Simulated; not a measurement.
## Al$_{16}$Zn$_{8}$BO$_{32}$: geometry relaxation (part 1 of 3)

The run: geometry relaxation of Al$_{16}$Zn$_{8}$BO$_{32}$ (defect cell, 57 atoms in the cell). Method and program: DFT, PBEsol, PAW, plane waves.

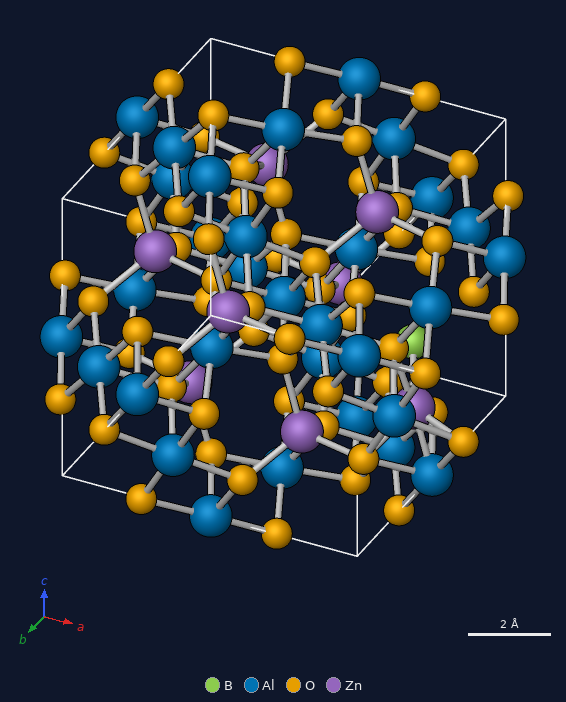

**Figure 1.** The structure as given in the input (ball-and-stick view of the cell of the calculation, seen at an oblique angle).

Results in brief

```json
{"quantity": "outcome", "value": "converged"}
{"quantity": "electrons treated", "value": "339"}
{"quantity": "free energy", "value": "−52800.9635 eV"}
{"quantity": "Fermi energy", "value": "11.931 eV"}
{"quantity": "net moment of the cell", "value": "1.00 μB"}
{"quantity": "largest force (length of the vector) at the end", "value": "0.027 eV/Å"}
{"quantity": "hardware", "value": "8 threads of Intel Xeon @ 2.50GHz, 14 GiB of memory available, shared host"}
{"quantity": "wall time", "value": "2.6 min (CPU time 18 min)"}
{"quantity": "peak memory", "value": "1.8 GiB"}
```

Notes

The k-point mesh is coarse for a cell of this size, so the results may not be converged.

Input file
```yaml
crystal:
  lattice:
    - [8.090807, 0.000000, 0.000000]
    - [0.000000, 8.090807, 0.000000]
    - [0.000000, 0.000000, 8.090807]
  atoms:
    - { symbol: B, position: [0.875062, 0.375541, 0.377344], spin: 0.1 }
    - { symbol: Al, position: [0.502821, 0.998610, 0.000172] }
    - { symbol: Al, position: [0.748261, 0.250739, 0.000714], spin: 0.1 }
    - { symbol: Al, position: [0.748015, 0.005317, 0.249362] }
    - { symbol: Al, position: [0.000089, 0.495741, 0.001953], spin: 0.1 }
    - { symbol: Al, position: [0.250164, 0.752105, 0.003616] }
    - { symbol: Al, position: [0.995381, 0.997536, 0.498321] }
    - { symbol: Al, position: [0.500179, 0.499422, 0.498661] }
    - { symbol: Al, position: [0.246807, 0.253454, 0.502795] }
    - { symbol: Al, position: [0.254237, 0.498012, 0.247137] }
    - { symbol: Al, position: [0.499966, 0.250326, 0.253656] }
    - { symbol: Al, position: [0.757288, 0.749378, 0.502228] }
    - { symbol: Al, position: [0.246194, 0.000808, 0.742856] }
    - { symbol: Al, position: [0.746939, 0.502787, 0.748566] }
    - { symbol: Al, position: [0.998631, 0.752524, 0.249556] }
    - { symbol: Al, position: [0.002653, 0.251208, 0.751811] }
    - { symbol: Al, position: [0.496785, 0.749788, 0.750624] }
    - { symbol: O, position: [0.513590, 0.018247, 0.239399] }
    - { symbol: O, position: [0.739417, 0.240891, 0.235924], spin: 0.1 }
    - { symbol: O, position: [0.516586, 0.235687, 0.012895] }
    - { symbol: O, position: [0.734024, 0.013521, 0.011973] }
    - { symbol: O, position: [0.009960, 0.513269, 0.241108], spin: 0.1 }
    - { symbol: O, position: [0.236672, 0.738428, 0.237661] }
    - { symbol: O, position: [0.009737, 0.737073, 0.016561] }
    - { symbol: O, position: [0.234719, 0.511438, 0.009006] }
    - { symbol: O, position: [0.014974, 0.012408, 0.733667] }
    - { symbol: O, position: [0.230515, 0.236676, 0.735538] }
    - { symbol: O, position: [0.010804, 0.235499, 0.515721], spin: 0.1 }
    - { symbol: O, position: [0.232714, 0.011030, 0.517103] }
    - { symbol: O, position: [0.264069, 0.262798, 0.259231] }
    - { symbol: O, position: [0.486691, 0.483965, 0.265444] }
    - { symbol: O, position: [0.485759, 0.262996, 0.484736] }
    - { symbol: O, position: [0.264275, 0.487194, 0.485922] }
    - { symbol: O, position: [0.513412, 0.512655, 0.739450] }
    - { symbol: O, position: [0.739916, 0.735528, 0.735330] }
    - { symbol: O, position: [0.515242, 0.733217, 0.518268] }
    - { symbol: O, position: [0.734095, 0.515014, 0.511630], spin: 0.1 }
    - { symbol: O, position: [0.765315, 0.759636, 0.261918] }
    - { symbol: O, position: [0.987444, 0.988721, 0.265323] }
    - { symbol: O, position: [0.986898, 0.766082, 0.489822] }
    - { symbol: O, position: [0.762194, 0.987068, 0.483263] }
    - { symbol: O, position: [0.762684, 0.260254, 0.760690] }
    - { symbol: O, position: [0.987316, 0.486551, 0.764975] }
    - { symbol: O, position: [0.989555, 0.263704, 0.984461], spin: 0.1 }
    - { symbol: O, position: [0.761490, 0.484326, 0.983950], spin: 0.1 }
    - { symbol: O, position: [0.266136, 0.761764, 0.762391] }
    - { symbol: O, position: [0.488231, 0.986752, 0.764117] }
    - { symbol: O, position: [0.490636, 0.761430, 0.989308] }
    - { symbol: O, position: [0.261652, 0.988290, 0.985197] }
    - { symbol: Zn, position: [0.373160, 0.877283, 0.375101] }
    - { symbol: Zn, position: [0.377943, 0.373077, 0.871340] }
    - { symbol: Zn, position: [0.122734, 0.126156, 0.122836] }
    - { symbol: Zn, position: [0.878516, 0.869358, 0.874319] }
    - { symbol: Zn, position: [0.623990, 0.625549, 0.124106] }
    - { symbol: Zn, position: [0.626206, 0.122942, 0.627146] }
    - { symbol: Zn, position: [0.122975, 0.618959, 0.625449] }
    - { symbol: Zn, position: [0.875531, 0.372465, 0.138199], spin: 0.1 }
  symmetry: { detect: false }
kpoints:
  mp_grid: { grid: [1, 1, 1], shift: [0.25, 0.25, 0.25] }
hamiltonian:
  xc: pbesol
magnetization:
  spin_polarized: true
scf:
  occupations: { method: fermi_dirac, width: 0.01 }
relax:
  f_tol: 0.03
  max_steps: 80
  escape_saddle: false
  adjacent_minimum: "off"
output:
  forces: true
  eigenvalues: true
  populations: true
```

Command:
```bash
dft run in.yaml --threads 8 --pin off --max-ram 13300MiB --runs-dir r --events-out ev --progress --plain
```

Log
```
Pseudopotentials: kind: paw
Functional definition: PBEsol
  exchange = pbesol_x
  correlation = pbesol_c
Crystal: 57 atoms, lattice volume = 529.634 Å³
Basis set: ecut = 420 eV, 10395 PW (Γ), exchange–correlation on 120×120×120 points (8 copies of the dense FFT grid, shifted against one another)
Bands: 227, of which v1, the nominal top of the filled ones, is band 170 counted from 1 (169 counted from 0)
Symmetry: 1 space group operations
k-points: 1
Non-local potential: B, projectors of the file, l = 0: 2, l = 1: 2, l = 2: 1
Non-local potential: Al, projectors of the file, l = 0: 2, l = 1: 2, l = 2: 1
Non-local potential: O, projectors of the file, l = 0: 2, l = 1: 2, l = 2: 1
Non-local potential: Zn, projectors of the file, l = 0: 2, l = 1: 2, l = 2: 3, l = 3: 1
PAW form: soft (Blöchl's): semilocal exchange-correlation on the pseudo side does not see the compensation charge
PAW frozen core: B, regenerated for the run's functional, and the local potential with it (the file was generated under x = pbe(κ = 0.804, μ = 0.2195149727645171), c = pbe(β = 0.06672455060314922))
PAW frozen core: Al, regenerated for the run's functional, and the local potential with it (the file was generated under x = pbe(κ = 0.804, μ = 0.2195149727645171), c = pbe(β = 0.06672455060314922))
PAW frozen core: O, regenerated for the run's functional, and the local potential with it (the file was generated under x = pbe(κ = 0.804, μ = 0.2195149727645171), c = pbe(β = 0.06672455060314922))
PAW frozen core: Zn, regenerated for the run's functional, and the local potential with it (the file was generated under x = pbe(κ = 0.804, μ = 0.2195149727645171), c = pbe(β = 0.06672455060314922))
PAW one-centre angular grid: B, 110 points (default); XC on 64 Gauss nodes
PAW one-centre angular grid: Al, 110 points (default); XC on 64 Gauss nodes
PAW one-centre angular grid: O, 110 points (default); XC on 64 Gauss nodes
PAW one-centre angular grid: Zn, 590 points (default); XC on 64 Gauss nodes
Initial density: superposition of atomic densities (chi_scale 0.1, normalization cell, long waves kept (reshape's long-wave potential 0.47 eV rms))
Starting moments: Σ|m| = 1 μB on 10 of 57 sites
Initial wavefunctions: pseudopotential atomic-orbital guess
Functional: x = pbesol(κ = 0.804, μ = 0.12345679012345678), c = pbesol(β = 0.046)
SCF iter   1: F=—  HF=-52807.758155 eV  |F-HF|=—  |Δ(HF+E_count)|=         —  Δρ=5.79e-2 (↑5.67e-2 ↓5.79e-2)  dr2=5.75e1  dr2_m=5.50e-2  M=0.912 μB ∫|m|=0.935 μB  β_m=0.30  ethr=3.10e-3  ⟨swp⟩=5.0  Hψ=1834  notcnv=0  defer=86
preconditioner: auto → Resta (q_TF=auto, 2.533 Å⁻¹)  ε∞=4.0  [insulator: Δε(μ)=0.061 eV  Ē_g=17.083 eV  σ=0.010 eV  W_gap=0.91  n_scr=146 (ndim 8)  ℏωp=29.7 eV  f_vac=0.000  D(μ)=8.45/eV (n_scr^D=32)  ε∞_Penn≈4.0]
spin=Collinear: Resta preconditioning applied to the charge; magnetization (m = ρ↑ − ρ↓) channel mixes plain (no charge-response kernel on spin).
SCF iter   2: F=—  HF=-52794.047671 eV  |F-HF|=—  |Δ(HF+E_count)|=    1.37e1  Δρ=3.16e-2 (↑3.06e-2 ↓3.16e-2)  dr2=1.84e1  dr2_m=2.80e-2  M=0.925 μB ∫|m|=0.946 μB  β_m=0.30  ethr=3.10e-3  ⟨swp⟩=2.0  Hψ=810  notcnv=0  defer=104
SCF iter   3: F=—  HF=-52788.464795 eV  |F-HF|=—  |Δ(HF+E_count)|=    5.58e0  Δρ=1.25e-2 (↑1.24e-2 ↓1.25e-2)  dr2=1.74e0  dr2_m=1.68e-2  M=0.939 μB ∫|m|=0.962 μB  β_m=0.30  ethr=3.10e-3  ⟨swp⟩=4.0  Hψ=702  notcnv=0  defer=104
SCF iter   4: F=—  HF=-52787.875519 eV  |F-HF|=—  |Δ(HF+E_count)|=   5.89e-1  Δρ=3.57e-3 (↑3.22e-3 ↓3.57e-3)  dr2=1.54e-1  dr2_m=9.23e-3  M=0.956 μB ∫|m|=0.983 μB  β_m=0.30  ethr=5.14e-4  ⟨swp⟩=3.0  Hψ=814  notcnv=0  defer=102
SCF iter   5: F=—  HF=-52787.828112 eV  |F-HF|=—  |Δ(HF+E_count)|=   4.74e-2  Δρ=3.29e-3 (↑3.29e-3 ↓2.84e-3)  dr2=8.79e-2  dr2_m=5.13e-3  M=0.971 μB ∫|m|=1.002 μB  β_m=0.30  ethr=4.54e-5  ⟨swp⟩=3.0  Hψ=644  notcnv=0  defer=102
SCF iter   6: F=—  HF=-52787.824194 eV  |F-HF|=—  |Δ(HF+E_count)|=   3.92e-3  Δρ=2.28e-3 (↑2.28e-3 ↓1.96e-3)  dr2=4.16e-2  dr2_m=2.82e-3  M=0.979 μB ∫|m|=1.014 μB  β_m=0.30  ethr=2.59e-5  ⟨swp⟩=2.0  Hψ=452  notcnv=0  defer=102
SCF iter   7: F=—  HF=-52787.827268 eV  |F-HF|=—  |Δ(HF+E_count)|=   3.07e-3  Δρ=7.75e-4 (↑7.75e-4 ↓6.93e-4)  dr2=2.94e-3  dr2_m=1.60e-3  M=0.984 μB ∫|m|=1.022 μB  β_m=0.30  ethr=1.23e-5  ⟨swp⟩=3.0  Hψ=646  notcnv=0  defer=102
Mixer restart at iter 7: flushing history
spin-set hold released at iteration 7 (site moments contracting): the magnetisation degrees of freedom join the quasi-Newton model from the next iteration; the mixer history was flushed
SCF iter   8: F=—  HF=-52787.827104 eV  |F-HF|=—  |Δ(HF+E_count)|=   1.63e-4  Δρ=5.76e-4 (↑5.76e-4 ↓5.04e-4)  dr2=1.36e-3  dr2_m=9.48e-4  M=0.987 μB ∫|m|=1.027 μB  β_m=0.64  ethr=8.68e-7  ⟨swp⟩=2.5  Hψ=565  notcnv=0  defer=102
SCF iter   9: F=—  HF=-52787.828280 eV  |F-HF|=—  |Δ(HF+E_count)|=   1.18e-3  Δρ=1.59e-4 (↑1.59e-4 ↓1.52e-4)  dr2=1.31e-4  dr2_m=6.91e-5  M=0.993 μB ∫|m|=1.041 μB  β_m=0.68  ethr=4.01e-7  ⟨swp⟩=2.5  Hψ=672  notcnv=0  defer=102
SCF iter  10: F=—  HF=-52787.828402 eV  |F-HF|=—  |Δ(HF+E_count)|=   1.22e-4  Δρ=9.88e-5 (↑9.88e-5 ↓8.72e-5)  dr2=4.34e-5  dr2_m=2.77e-5  M=0.994 μB ∫|m|=1.042 μB  β_m=0.73  ethr=3.88e-8  ⟨swp⟩=2.5  Hψ=749  notcnv=0  defer=102
SCF iter  11: F=—  HF=-52787.828444 eV  |F-HF|=—  |Δ(HF+E_count)|=   4.17e-5  Δρ=5.39e-5 (↑5.39e-5 ↓4.99e-5)  dr2=1.96e-5  dr2_m=8.22e-6  M=0.994 μB ∫|m|=1.043 μB  β_m=0.74  ethr=6.64e-9  ⟨swp⟩=15.0  Hψ=2900  notcnv=0
SCF iter  12: F=—  HF=-52787.828458 eV  |F-HF|=—  |Δ(HF+E_count)|=   1.45e-5  Δρ=2.99e-5 (↑2.99e-5 ↓1.48e-5)  dr2=3.70e-6  dr2_m=1.78e-6  M=0.995 μB ∫|m|=1.044 μB  β_m=0.81  ethr=5.77e-9  ⟨swp⟩=6.0  Hψ=1547  notcnv=0
SCF iter  13: F=—  HF=-52787.828461 eV  |F-HF|=—  |Δ(HF+E_count)|=   3.31e-6  Δρ=1.43e-5 (↑7.66e-6 ↓1.43e-5)  dr2=1.06e-6  dr2_m=3.31e-7  M=0.995 μB ∫|m|=1.044 μB  β_m=0.85  ethr=1.09e-9  ⟨swp⟩=4.5  Hψ=1379  notcnv=0
SCF iter  14: F=-52787.828462 eV  HF=-52787.828462 eV  |F-HF|=2.66e-7  |Δ(HF+E_count)|=   5.60e-7  Δρ=6.50e-6 (↑6.50e-6 ↓4.57e-6)  dr2=3.51e-7  dr2_m=6.39e-8  M=0.995 μB ∫|m|=1.044 μB  ethr=3.14e-10  ⟨swp⟩=4.0  Hψ=1217  notcnv=0
SCF 1 converged in 14 iterations: F = -52787.828462 eV  dr2 = 3.51e-7
  greatest PAW one-centre occupation: 0.989 electrons in one spin orbital (limit 2), on the Zn atom at site 56 (counted from 0), in its partial waves of l = 2
relax step   1: F+E_penalty+E_count = -52787.82846172 eV  Δ(F+E_penalty+E_count) = +0.000e0 eV  max|allowed force component| = 1.404e1 eV/Å  Δτ_max = 0.0000 Å  (14 SCF iters, dr2 threshold 2.25e-5 eV, accepted)
Initial density: handed on by an earlier stage of this run
Starting moments: Σ|m| = 1 μB on 10 of 57 sites; this step starts from the density that it was given
Initial wavefunctions: those handed on with the density
iter 1 solved again at ethr=3.71e-4 eV; its pass at ethr=3.10e-3 eV (dr2=1.26e0 eV) is discarded
SCF iter   1: F=—  HF=-52794.243232 eV  |F-HF|=—  |Δ(HF+E_count)|=         —  Δρ=7.58e-3 (↑7.46e-3 ↓7.58e-3)  dr2=1.26e0  dr2_m=1.14e-2  M=0.997 μB ∫|m|=1.047 μB  β_m=0.30  ethr=3.71e-4  ⟨swp⟩=1.0  Hψ=1610  notcnv=0  defer=98
preconditioner: auto → Resta (q_TF=auto, 2.533 Å⁻¹)  ε∞=4.6  [insulator: Δε(μ)=0.133 eV  Ē_g=15.680 eV  σ=0.010 eV  W_gap=1.00  n_scr=146 (ndim 8)  ℏωp=29.7 eV  f_vac=0.000  D(μ)=0.25/eV (n_scr^D=0)  ε∞_Penn≈4.6]
spin=Collinear: Resta preconditioning applied to the charge; magnetization (m = ρ↑ − ρ↓) channel mixes plain (no charge-response kernel on spin).
SCF iter   2: F=—  HF=-52794.029923 eV  |F-HF|=—  |Δ(HF+E_count)|=   2.13e-1  Δρ=4.67e-3 (↑4.39e-3 ↓4.67e-3)  dr2=3.93e-1  dr2_m=3.70e-3  M=0.997 μB ∫|m|=1.046 μB  β_m=0.47  ethr=3.71e-4  ⟨swp⟩=2.0  Hψ=640  notcnv=0  defer=98
SCF iter   3: F=—  HF=-52793.922996 eV  |F-HF|=—  |Δ(HF+E_count)|=   1.07e-1  Δρ=1.43e-3 (↑1.39e-3 ↓1.43e-3)  dr2=3.64e-2  dr2_m=3.73e-4  M=0.997 μB ∫|m|=1.045 μB  β_m=0.54  ethr=1.16e-4  ⟨swp⟩=2.5  Hψ=813  notcnv=0  defer=102
relax step   2: F+E_penalty+E_count = -52793.91571580 eV  Δ(F+E_penalty+E_count) = -6.087e0 eV  max|allowed force component| = 8.746e0 eV/Å  Δτ_max = 0.1786 Å  (8 SCF iters, dr2 threshold 1.00e-4 eV, accepted)
preconditioner: auto → Resta (q_TF=auto, 2.533 Å⁻¹)  ε∞=4.6  [insulator: Δε(μ)=0.304 eV  Ē_g=15.666 eV  σ=0.010 eV  W_gap=1.00  n_scr=146 (ndim 8)  ℏωp=29.7 eV  f_vac=0.000  D(μ)=0.00/eV (n_scr^D=0)  ε∞_Penn≈4.6]
spin=Collinear: Resta preconditioning applied to the charge; magnetization (m = ρ↑ − ρ↓) channel mixes plain (no charge-response kernel on spin).
relax step   3: F+E_penalty+E_count = -52797.68885447 eV  Δ(F+E_penalty+E_count) = -3.773e0 eV  max|allowed force component| = 4.957e0 eV/Å  Δτ_max = 0.1991 Å  (9 SCF iters, dr2 threshold 1.00e-4 eV, accepted)
preconditioner: auto → Resta (q_TF=auto, 2.533 Å⁻¹)  ε∞=4.6  [insulator: Δε(μ)=0.502 eV  Ē_g=15.676 eV  σ=0.010 eV  W_gap=1.00  n_scr=146 (ndim 8)  ℏωp=29.7 eV  f_vac=0.000  D(μ)=0.00/eV (n_scr^D=0)  ε∞_Penn≈4.6]
spin=Collinear: Resta preconditioning applied to the charge; magnetization (m = ρ↑ − ρ↓) channel mixes plain (no charge-response kernel on spin).
relax step   4: F+E_penalty+E_count = -52799.47977919 eV  Δ(F+E_penalty+E_count) = -1.791e0 eV  max|allowed force component| = 2.982e0 eV/Å  Δτ_max = 0.1948 Å  (8 SCF iters, dr2 threshold 1.00e-4 eV, accepted)
preconditioner: auto → Resta (q_TF=auto, 2.533 Å⁻¹)  ε∞=4.6  [insulator: Δε(μ)=0.538 eV  Ē_g=15.679 eV  σ=0.010 eV  W_gap=1.00  n_scr=146 (ndim 8)  ℏωp=29.7 eV  f_vac=0.000  D(μ)=0.00/eV (n_scr^D=0)  ε∞_Penn≈4.6]
spin=Collinear: Resta preconditioning applied to the charge; magnetization (m = ρ↑ − ρ↓) channel mixes plain (no charge-response kernel on spin).
relax step   5: F+E_penalty+E_count = -52800.39280281 eV  Δ(F+E_penalty+E_count) = -9.130e-1 eV  max|allowed force component| = 1.755e0 eV/Å  Δτ_max = 0.2000 Å  (8 SCF iters, dr2 threshold 1.00e-4 eV, accepted)
preconditioner: auto → Resta (q_TF=auto, 2.533 Å⁻¹)  ε∞=4.6  [insulator: Δε(μ)=0.562 eV  Ē_g=15.663 eV  σ=0.010 eV  W_gap=1.00  n_scr=146 (ndim 8)  ℏωp=29.7 eV  f_vac=0.000  D(μ)=0.00/eV (n_scr^D=0)  ε∞_Penn≈4.6]
spin=Collinear: Resta preconditioning applied to the charge; magnetization (m = ρ↑ − ρ↓) channel mixes plain (no charge-response kernel on spin).
relax step   6: F+E_penalty+E_count = -52800.73980989 eV  Δ(F+E_penalty+E_count) = -3.470e-1 eV  max|allowed force component| = 6.359e-1 eV/Å  Δτ_max = 0.2000 Å  (8 SCF iters, dr2 threshold 1.00e-4 eV, accepted)
preconditioner: auto → Resta (q_TF=auto, 2.533 Å⁻¹)  ε∞=4.6  [insulator: Δε(μ)=0.621 eV  Ē_g=15.662 eV  σ=0.010 eV  W_gap=1.00  n_scr=146 (ndim 8)  ℏωp=29.7 eV  f_vac=0.000  D(μ)=0.00/eV (n_scr^D=0)  ε∞_Penn≈4.6]
spin=Collinear: Resta preconditioning applied to the charge; magnetization (m = ρ↑ − ρ↓) channel mixes plain (no charge-response kernel on spin).
```
